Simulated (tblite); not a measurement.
**Geometry relaxation, with input and output: C$_{6}$H$_{11}$F$_{3}$Ge**

C$_{6}$H$_{11}$F$_{3}$Ge, computed with GFN2-xTB geometry optimisation, gas phase (tblite 0.8.0).

It belongs to a series of runs on one base structure; here: constitutional isomer.

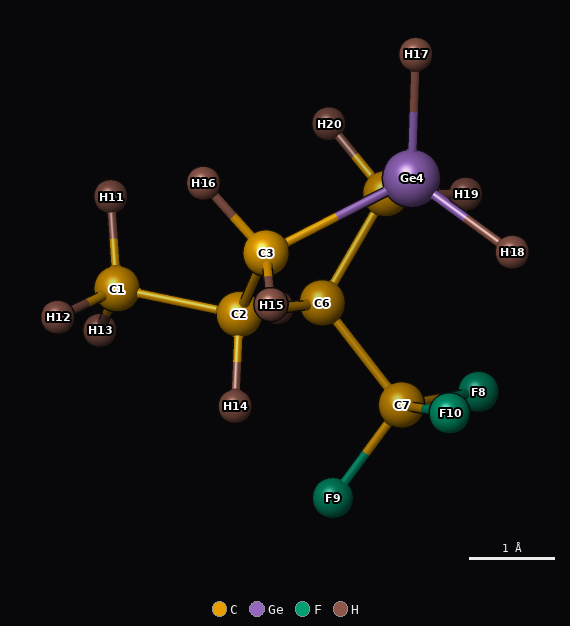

**Figure 1.** The input geometry (ball-and-stick view, seen at an oblique angle; atoms are numbered from 1 in the order of the input). Sticks mark near contacts. Bond lengths as drawn: C–C 1.46 to 1.54 Å, C–F 1.36 to 1.40 Å, C–Ge 1.96 to 1.98 Å, C–H 1.10 to 1.12 Å and Ge–H 1.53 Å.

The input
```
{"job": {"kind": "relax", "xc": "GFN2-xTB", "basis": "xTB"}, "charge": 0, "multiplicity": 1}
C      2.128200    -0.495900     0.332700
C      0.777200    -0.236700    -0.364400
C      0.702800     1.140000    -0.869200
Ge    -1.017000     1.799900    -0.191500
C     -1.051900     0.393600     1.196600
C     -0.361400    -0.681200     0.435800
C     -1.322200    -1.466000    -0.444200
F     -2.381200    -1.868000     0.331900
F     -0.619400    -2.607000    -0.831800
F     -1.675600    -0.683700    -1.502000
H      2.210700     0.209400     1.176800
H      2.936000    -0.353200    -0.401500
H      2.144300    -1.518400     0.782200
H      0.833700    -0.895300    -1.268800
H      0.777000     1.262000    -1.958400
H      1.484100     1.762600    -0.377200
H     -0.936700     3.205600     0.404100
H     -2.143300     1.574300    -1.207500
H     -2.073800     0.161100     1.521500
H     -0.413400     0.734300     2.031700
H     -0.006800    -1.420600     1.202600
```

The first line tells a small driver script what to run in tblite; the rest is the geometry in Å.

Run on 1 CPU thread, shared host.

Run as:
```bash
OMP_NUM_THREADS=1 python <driver script> task.json out
```

The program's output
```
step      E/eV     max force
  0    -940.53249    3.877
  1    -940.99819    1.343
  2    -941.15848    0.762
  3    -941.24576    0.496
  4    -941.27266    0.391
  5    -941.30088    0.452
  6    -941.32294    0.529
  7    -941.34238    0.342
  8    -941.35102    0.170
  9    -941.35606    0.155
 10    -941.36087    0.248
 11    -941.36641    0.226
 12    -941.37073    0.157
 13    -941.37357    0.153
 14    -941.37599    0.156
 15    -941.37857    0.169
 16    -941.38073    0.125
 17    -941.38209    0.076
 18    -941.38309    0.077
 19    -941.38432    0.113
 20    -941.38587    0.127
 21    -941.38741    0.118
 22    -941.38871    0.097
 23    -941.38989    0.102
 24    -941.39109    0.105
 25    -941.39223    0.081
 26    -941.39316    0.070
 27    -941.39389    0.063
 28    -941.39462    0.063
 29    -941.39547    0.069
 30    -941.39644    0.086
 31    -941.39752    0.103
 32    -941.39880    0.097
 33    -941.40038    0.105
 34    -941.40220    0.112
 35    -941.40402    0.089
 36    -941.40558    0.075
 37    -941.40687    0.079
 38    -941.40802    0.069
 39    -941.40919    0.086
 40    -941.41046    0.074
 41    -941.41184    0.078
 42    -941.41339    0.086
 43    -941.41505    0.095
 44    -941.41671    0.099
 45    -941.41813    0.107
 46    -941.41976    0.103
 47    -941.42170    0.115
 48    -941.42565    0.151
 49    -941.42787    0.115
 50    -941.43084    0.106
 51    -941.43268    0.101
 52    -941.43429    0.144
 53    -941.43594    0.200
 54    -941.43770    0.121
 55    -941.44078    0.117
 56    -941.44253    0.141
 57    -941.44763    0.209
 58    -941.45193    0.158
 59    -941.45662    0.167
 60    -941.46068    0.192
 61    -941.46353    0.223
 62    -941.46964    0.227
 63    -941.47577    0.171
 64    -941.48192    0.140
 65    -941.48577    0.159
 66    -941.48997    0.221
 67    -941.49370    0.158
 68    -941.49648    0.113
 69    -941.49866    0.111
 70    -941.50117    0.168
 71    -941.50373    0.174
 72    -941.50592    0.125
 73    -941.50760    0.124
 74    -941.50939    0.120
 75    -941.51191    0.137
 76    -941.51397    0.147
 77    -941.51688    0.129
 78    -941.51876    0.093
 79    -941.52025    0.081
 80    -941.52164    0.096
 81    -941.52329    0.105
 82    -941.52547    0.107
 83    -941.52741    0.080
 84    -941.52869    0.076
 85    -941.52969    0.067
 86    -941.53056    0.071
 87    -941.53131    0.055
 88    -941.53197    0.061
 89    -941.53247    0.052
 90    -941.53285    0.045
 91    -941.53318    0.049
 92    -941.53357    0.051
 93    -941.53405    0.063
 94    -941.53451    0.056
 95    -941.53489    0.047
 96    -941.53527    0.040
 97    -941.53572    0.057
 98    -941.53620    0.057
 99    -941.53660    0.045
100    -941.53690    0.041
101    -941.53718    0.045
102    -941.53750    0.050
103    -941.53781    0.045
104    -941.53800    0.026
105    -941.53808    0.015
106    -941.53811    0.012
107    -941.53813    0.011
108    -941.53816    0.013
109    -941.53819    0.016
110    -941.53823    0.014
111    -941.53825    0.011
112    -941.53827    0.009
```

Trajectory as extended XYZ (Å, eV, eV/Å), 5 of the 113 frames kept, from step=0 to step=112
```
21
Properties=species:S:1:pos:R:3:forces:R:3 step=0 energy=-940.53249
C     2.1282   -0.4959    0.3327   -0.3160  -0.1390   0.6530
C     0.7772   -0.2367   -0.3644    2.7330  -1.9220  -1.9660
C     0.7028    1.1400   -0.8692   -0.0230   2.5040  -0.1320
Ge   -1.0170    1.7999   -0.1915   -0.7060   0.5310  -0.2160
C    -1.0519    0.3936    1.1966   -0.5200   1.6660   0.0230
C    -0.3614   -0.6812    0.4358   -0.8080  -2.1140   2.2850
C    -1.3222   -1.4660   -0.4442    1.0170  -0.1670   1.1830
F    -2.3812   -1.8680    0.3319    0.5160   0.1640  -1.6670
F    -0.6194   -2.6070   -0.8318   -1.6100   1.0930  -0.2760
F    -1.6756   -0.6837   -1.5020   -0.2980  -1.5990   0.6050
H     2.2107    0.2094    1.1768    0.2860  -0.1900  -0.3840
H     2.9360   -0.3532   -0.4015   -0.2440  -0.1260   0.6200
H     2.1443   -1.5184    0.7822    0.2170   0.6980  -0.6210
H     0.8337   -0.8953   -1.2688   -0.1350   0.1170   0.4350
H     0.7770    1.2620   -1.9584    0.2590  -0.1920   0.4010
H     1.4841    1.7626   -0.3772   -0.2570  -0.2430  -0.5540
H    -0.9367    3.2056    0.4041   -0.2050  -0.1710  -0.2610
H    -2.1433    1.5743   -1.2075    0.2120   0.5820   0.3970
H    -2.0738    0.1611    1.5215    0.5770  -0.1860   0.1980
H    -0.4134    0.7343    2.0317   -0.4960  -0.3430  -0.1480
H    -0.0068   -1.4206    1.2026   -0.2000   0.0370  -0.5750
21
Properties=species:S:1:pos:R:3:forces:R:3 step=28 energy=-941.39462
C     2.1828   -0.4654    0.3686   -0.0160  -0.0020   0.0130
C     0.8628   -0.3070   -0.3812   -0.0260   0.0420  -0.0170
C     0.6856    1.1362   -0.8921   -0.0050  -0.0010  -0.0020
Ge   -1.0624    1.7966   -0.2408    0.0300   0.0190   0.0260
C    -1.0562    0.4110    1.1655    0.0220  -0.0300   0.0130
C    -0.3347   -0.7583    0.5015    0.0560   0.0260   0.0010
C    -1.3287   -1.4729   -0.3860    0.0110   0.0190  -0.0120
F    -2.4454   -1.8451    0.2575   -0.0060  -0.0110  -0.0170
F    -0.8319   -2.5895   -0.9397    0.0080  -0.0180  -0.0100
F    -1.7295   -0.6913   -1.4097   -0.0310  -0.0200  -0.0230
H     2.2203    0.1836    1.2399   -0.0440   0.0290   0.0340
H     3.0149   -0.2126   -0.2843   -0.0130   0.0320  -0.0070
H     2.3147   -1.4939    0.6947    0.0140  -0.0470   0.0260
H     0.9011   -0.9831   -1.2414   -0.0100  -0.0020  -0.0060
H     0.8116    1.1846   -1.9712   -0.0210  -0.0130   0.0080
H     1.4543    1.7758   -0.4550    0.0370  -0.0310  -0.0330
H    -0.9697    3.1711    0.3672   -0.0010   0.0410  -0.0150
H    -2.2112    1.8043   -1.1957   -0.0300   0.0080  -0.0050
H    -2.0217    0.0958    1.5535   -0.0040   0.0130   0.0020
H    -0.4688    0.7709    2.0109    0.0260  -0.0250  -0.0020
H     0.0033   -1.4940    1.2373    0.0020  -0.0300   0.0250
21
Properties=species:S:1:pos:R:3:forces:R:3 step=56 energy=-941.44253
C     2.1157   -0.3261    0.5351    0.0050   0.0260  -0.0180
C     0.8967   -0.3413   -0.3854    0.0410   0.0010  -0.0610
C     0.6323    1.0183   -1.0543   -0.0360   0.1200  -0.0650
Ge   -0.9592    1.8023   -0.1674    0.0300   0.0450  -0.0130
C    -0.9665    0.3624    1.1790   -0.0030  -0.0640   0.0540
C    -0.3224   -0.8051    0.4386   -0.0400  -0.0810   0.0060
C    -1.3565   -1.4342   -0.4685   -0.0400  -0.0270   0.0310
F    -2.4518   -1.8293    0.2002   -0.0360  -0.0110   0.0070
F    -0.9036   -2.5280   -1.1030    0.0310   0.0820  -0.0310
F    -1.7952   -0.5906   -1.4234    0.0460  -0.0200  -0.0110
H     1.9059    0.2251    1.4503    0.0120   0.0440  -0.0610
H     2.9698    0.1338    0.0459    0.0010  -0.0050  -0.0460
H     2.3860   -1.3465    0.8001    0.0260   0.0180   0.0520
H     1.0771   -1.0785   -1.1752    0.0430  -0.0670   0.0590
H     0.4552    0.8863   -2.1224    0.0290   0.0110   0.0520
H     1.4993    1.6753   -0.9554   -0.0640  -0.1110  -0.0040
H    -0.7027    3.1477    0.4544    0.0100   0.0410   0.0280
H    -2.2070    1.9223   -0.9843    0.0220   0.0210  -0.0120
H    -1.9311    0.0772    1.5869   -0.0870  -0.0080  -0.0120
H    -0.3388    0.6463    2.0221    0.0370  -0.0020   0.0320
H    -0.0121   -1.6003    1.1261   -0.0270  -0.0120   0.0140
21
Properties=species:S:1:pos:R:3:forces:R:3 step=84 energy=-941.52869
C     2.0479   -0.0956    0.6089   -0.0420   0.0060  -0.0210
C     0.9183   -0.3991   -0.3708    0.0020   0.0190  -0.0300
C     0.5709    0.8669   -1.1625    0.0380  -0.0190  -0.0530
Ge   -0.7770    1.7971   -0.0504   -0.0310   0.0090   0.0310
C    -0.9552    0.2567    1.1862   -0.0030   0.0110   0.0280
C    -0.3273   -0.8899    0.3971    0.0140   0.0120   0.0010
C    -1.3789   -1.4276   -0.5510    0.0290  -0.0050  -0.0270
F    -2.4145   -1.9816    0.1034    0.0410  -0.0060   0.0040
F    -0.9105   -2.3781   -1.3740    0.0100   0.0220  -0.0300
F    -1.9183   -0.4754   -1.3382   -0.0010  -0.0010   0.0380
H     1.7837    0.7622    1.2246    0.0130  -0.0030   0.0570
H     2.9553    0.1520    0.0617   -0.0140  -0.0440   0.0220
H     2.2497   -0.9514    1.2497    0.0190   0.0270   0.0100
H     1.2581   -1.1946   -1.0432   -0.0690  -0.0150  -0.0280
H     0.1576    0.6169   -2.1393    0.0360   0.0090   0.0120
H     1.4708    1.4577   -1.3308   -0.0460  -0.0340  -0.0300
H    -0.2491    3.0289    0.6440   -0.0210  -0.0230   0.0000
H    -2.0527    2.1760   -0.7331    0.0100   0.0260  -0.0260
H    -1.9781    0.0144    1.4664   -0.0190   0.0050  -0.0160
H    -0.4021    0.4150    2.1090    0.0220   0.0050   0.0320
H    -0.0574   -1.7338    1.0418    0.0100  -0.0010   0.0240
21
Properties=species:S:1:pos:R:3:forces:R:3 step=112 energy=-941.53827
C     2.0392   -0.0843    0.6202    0.0000  -0.0030  -0.0020
C     0.9188   -0.4032   -0.3639    0.0020  -0.0020  -0.0010
C     0.5615    0.8436   -1.1778   -0.0040  -0.0050   0.0030
Ge   -0.7599    1.8008   -0.0516   -0.0020   0.0020  -0.0030
C    -0.9615    0.2608    1.1851    0.0010  -0.0020   0.0010
C    -0.3267   -0.8889    0.4039    0.0030   0.0020  -0.0030
C    -1.3711   -1.4254   -0.5530    0.0010   0.0040   0.0000
F    -2.3383   -2.1020    0.0896    0.0000   0.0010   0.0030
F    -0.8781   -2.2674   -1.4732    0.0040   0.0030   0.0000
F    -2.0027   -0.4498   -1.2368   -0.0020   0.0020  -0.0040
H     1.7776    0.7834    1.2245   -0.0050   0.0030  -0.0010
H     2.9543    0.1437    0.0793    0.0040  -0.0030   0.0010
H     2.2323   -0.9273    1.2804    0.0070  -0.0050   0.0010
H     1.2562   -1.2082   -1.0264   -0.0020  -0.0010   0.0050
H     0.1207    0.5681   -2.1351    0.0000   0.0020  -0.0030
H     1.4580    1.4212   -1.3922   -0.0020   0.0010   0.0000
H    -0.2038    3.0114    0.6560    0.0000  -0.0010  -0.0060
H    -2.0146    2.2285   -0.7463    0.0010  -0.0020   0.0070
H    -1.9912    0.0232    1.4451   -0.0020  -0.0040  -0.0020
H    -0.4211    0.4171    2.1166   -0.0030   0.0020   0.0060
H    -0.0586   -1.7286    1.0553   -0.0010   0.0040  -0.0020
```

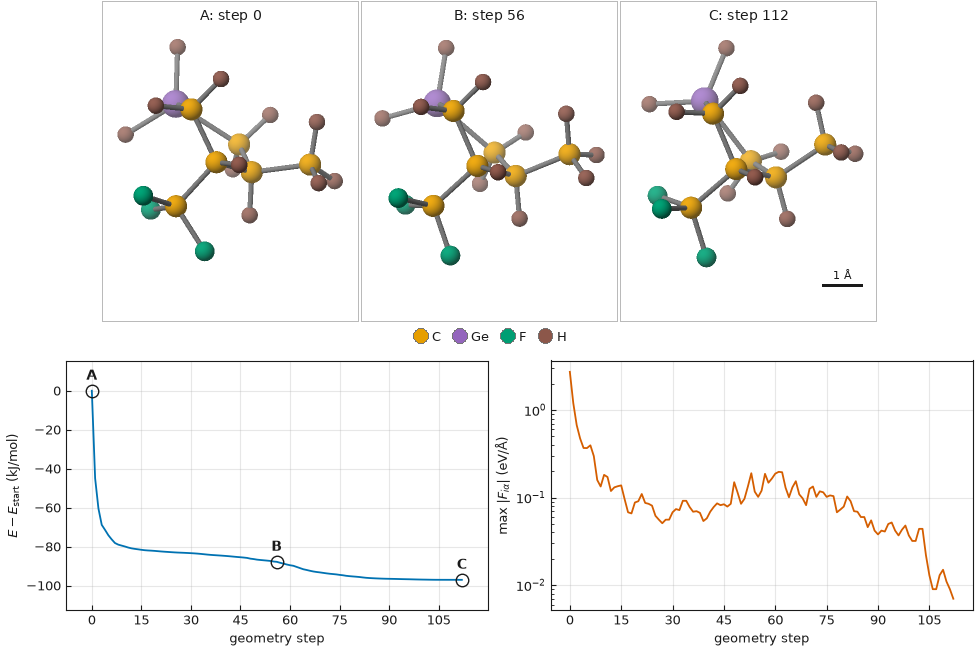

**Figure 2.** Frames of the relaxation (ball-and-stick view, seen at a tilt) above the curves, on which the letters mark them (steps are counted from 0).

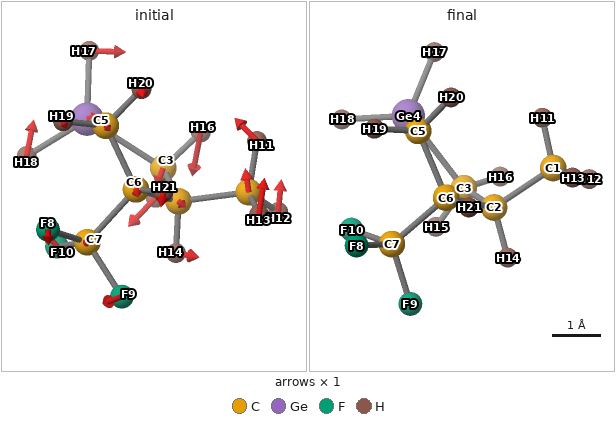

**Figure 3.** Before (left) and after (right) the relaxation, at one scale (ball-and-stick view, seen at a tilt). The red arrows give the displacements, at true length. Over 112 geometry steps the energy falls by 97.0 kJ/mol. Largest force component: 2.7 eV/Å at the start, 0.007 eV/Å at the end. The atom that moves furthest after the best rigid fit is H16 (1.07 Å). Largest moves by element: H 1.07 Å, F 0.76 Å, C 0.52 Å, Ge 0.29 Å. Among the contacts that change: C2–C6 1.461 → 1.542 Å, C2–C3 1.468 → 1.531 Å, C7–F9 1.395 → 1.341 Å, C5–C6 1.487 → 1.528 Å. Among the angles that change: C6–C7–F9 105.3° → 113.7°, F8–C7–F10 114.0° → 105.6°, H17–Ge4–H18 115.6° → 107.3°. (Atoms are counted from 1 in the order of the input.)

Results in brief

| quantity | value |
| --- | --- |
| outcome | converged |
| total energy | −941.5383 eV |
| wall time | 0.84 s |
| peak memory | 0.18 GiB |

Hardware used: one thread of Arm Neoverse V2. The machine was shared with other jobs.
